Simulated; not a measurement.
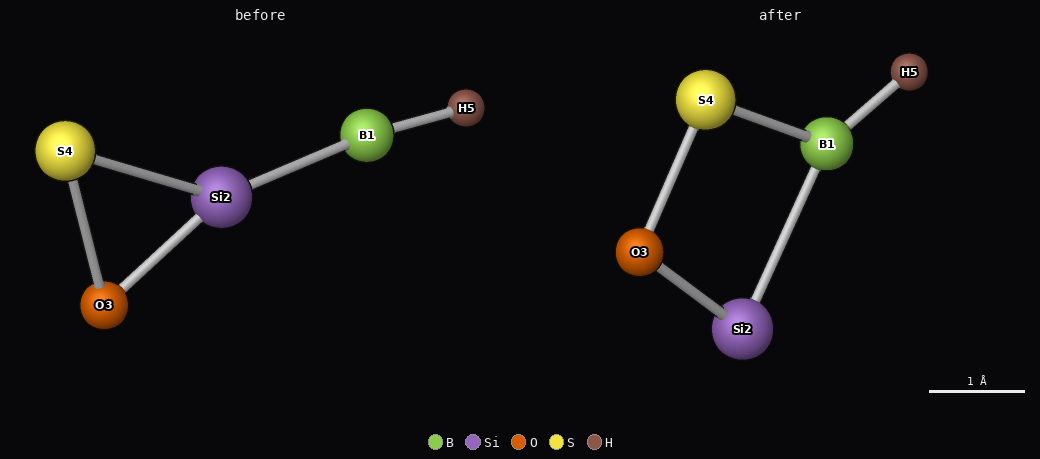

The structure of BSiHSO before (left) and after (right) a relaxation, at one scale.

Style: ball-and-stick. Shown from a free direction.

It is one of the separated reactants of a reaction.

Theory: RKS PBE-D4/def2-SVP.

Input file:
```yaml
crystal:
  periodic: [false, false, false]
  atoms:
    - {symbol: B, position_ang: [-0.896457, 1.271021, -0.426943]}
    - {symbol: Si, position_ang: [0.159626, -0.322677, 0.019211]}
    - {symbol: O, position_ang: [0.375019, -2.016167, 0.207618]}
    - {symbol: S, position_ang: [1.954383, -1.157380, 1.045196]}
    - {symbol: H, position_ang: [-1.592571, 2.225202, -0.845082]}
basis:
  gaussian: {orbitals: def2-SVP}
hamiltonian: {xc: pbe, dispersion: d4}
relax: {f_tol: 0.03, max_steps: 250}
```

Run as
```bash
dft run in.yaml --threads 2 --pin off --events-out ev --progress --plain --max-ram 4352MiB
```

Q: Describe what moved and what it gained.

A: Over 19 accepted moves (21 points after the start) the energy falls by 306.6 kJ/mol. The largest force component goes from 2 to 0.028 eV/Å. The line search rejected the trial steps at points 4, 14 of the run. S4 moves most after the best rigid fit: 1.61 Å. Largest moves by element: S 1.61 Å, Si 1.50 Å, H 1.17 Å, B 0.81 Å, O 0.61 Å. Near-neighbour distances that change, for instance: B1–S4 4.024 → 1.762 Å, Si2–S4 2.229 → 2.704 Å, O3–S4 1.983 → 1.749 Å, B1–Si2 1.963 → 2.143 Å. New bonds form: B1–S4 (4.02 → 1.76 Å). Among the angles between lasting bonds that change: B1–Si2–O3 153.2° → 80.0°, Si2–O3–S4 73.7° → 101.3°, Si2–B1–H5 173.2° → 149.2°. Groups turn about Si2–O3 by about 170°.

Run time: the run behind this (5 atoms in its input) took 41 s (wall time) on 2 threads of Intel Xeon at 2.7 GHz. The host was shared, so the time is rough. The program was a development build.
